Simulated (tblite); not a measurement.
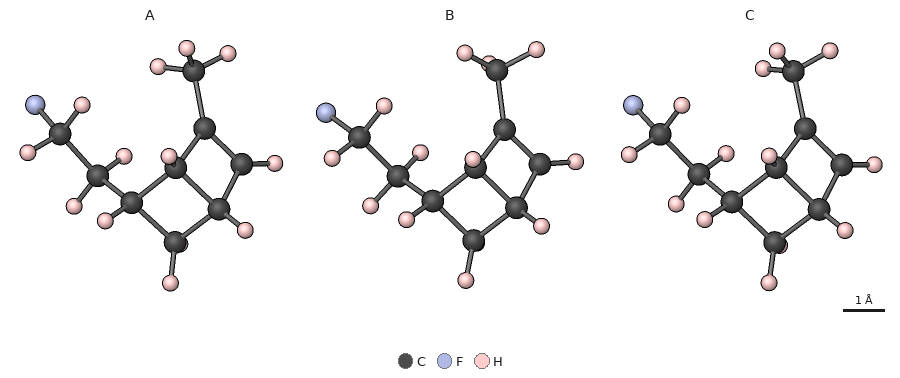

3 geometries from one relaxation of C9H13F, in shuffled order. Style: ball-and-stick. Shown face on.

All numbers below come from GFN2-xTB geometry optimisation, gas phase in tblite 0.8.0. 

Order the frames from highest to lowest energy.

B, C, A. They are steps 0, 72, 105, at +93.3 kJ/mol, +1.80 kJ/mol relative to the last. The largest move after the best rigid fit is that of an H atom, 0.92 Å. Largest moves by element: H 0.92 Å, F 0.32 Å, C 0.12 Å. Some distances before and after: C–C 1.473 → 1.553 Å, C–C 1.439 → 1.511 Å, C–C 1.493 → 1.551 Å, C–C 1.481 → 1.539 Å. Bond angles that change, for instance: C–C–H 116.5° → 123.8°, C–C–H 116.3° → 123.5°, C–C–H 103.9° → 109.4°. Among other motions, torsion angles change about C–C by about 45°. After 105 geometry steps the energy has fallen by 93.3 kJ/mol. The run took 1.4 s on 1 thread of Arm Neoverse N1 (shared host).
